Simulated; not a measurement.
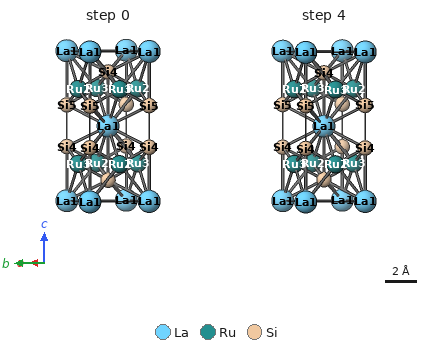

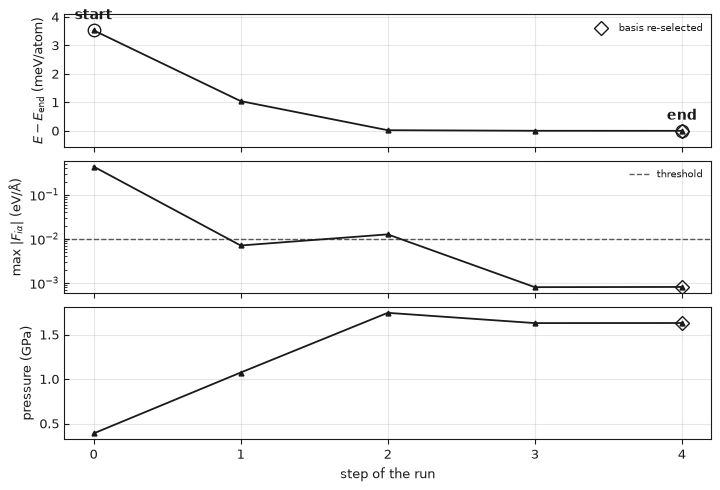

First and last geometry of a relaxation of a crystal of LaSi₂Ru₂ (built on the ThCr2Si2 type), with the history of the run. The picture is a ball-and-stick view of the conventional cell (2 times the calculation's cell), seen from a free direction. Lengths and directions refer to the drawn axes.

Case: volume 17.451 Å^3/atom.

Level of theory: DFT HSE06, scalar-relativistic, plane waves, PAW. Settings: plane-wave cutoff 420 eV; k-point mesh 8 × 8 × 8; occupations gaussian; smearing width 0.05 eV; no spin polarisation; cell relaxed at fixed volume; force threshold 0.01 eV/Å; at most 40 steps.

What do the curves and the structures tell?

Answer. It converged. After 3 accepted moves (4 points after the start) the energy has fallen by 3.5 meV per atom. The largest force component goes from 0.44 to 0.00081 eV/Å. The pressure goes from 0.39 to 1.63 GPa. At 1 point the geometry stayed and the basis and grid were re-selected for the new cell (energy shift of less than 0.05 meV per atom at most each time). The largest moves relative to the cell, 0.037 Å, are those of Si4 and Si5. Si4 goes along −c. Ru and La stay in place. The drawn cell changes at constant volume: a = b 4.200 → 4.207 Å (+0.2 %), c 9.893 → 9.862 Å (−0.3 %). Some distances before and after: La1–Si4 3.572 → 3.525 Å, La1–Si4 (another image) 3.272 → 3.290 Å, Ru2–Si4 2.370 → 2.355 Å. The space group stays I4/mmm (No. 139). Cost: 18 min on 4 threads of Arm Neoverse V1, with other jobs on the host, peak memory 6.2 GiB.

```tsv
step	E − E(0), meV/atom	largest force component, eV/Å	pressure, GPa	note
0	0.00	0.4398	0.39	
1	-2.48	0.0071	1.07	
2	-3.51	0.0127	1.75	
3	-3.53	0.0008	1.63	
4	-3.53	0.0008	1.63	same geometry, new basis
```
